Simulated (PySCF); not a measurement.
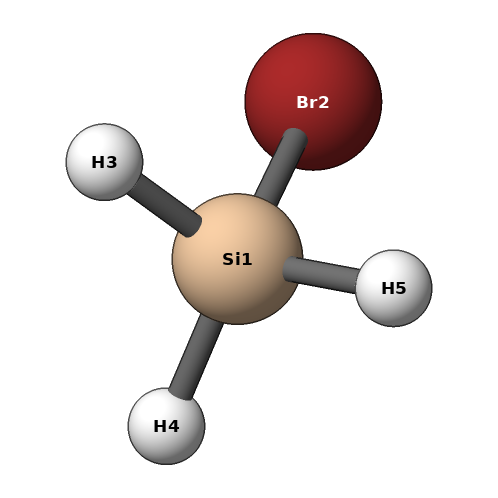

The questions are on ESP-fitted charges. The computed structure is the end point of a PBE0-D3(BJ)/def2-TZVP optimisation. No frequency run is at hand to confirm it as a minimum. Properties computed with PBE0/pcSseg-2, gas phase (PySCF 2.14.0).

List the ESP-fitted charges.

```json
{"atom": "Si1", "value (e)": "0.07"}
{"atom": "Br2", "value (e)": "−0.12"}
{"atom": "H3", "value (e)": "0.02"}
{"atom": "H4", "value (e)": "0.02"}
{"atom": "H5", "value (e)": "0.02"}
```

Cost: the PBE0/pcSseg-2 NMR shielding run behind this (5 atoms in its input) needed 9.4 s of wall time on one thread of Arm Neoverse V1, with a peak memory of 0.66 GiB. The host was shared, so the time is rough.
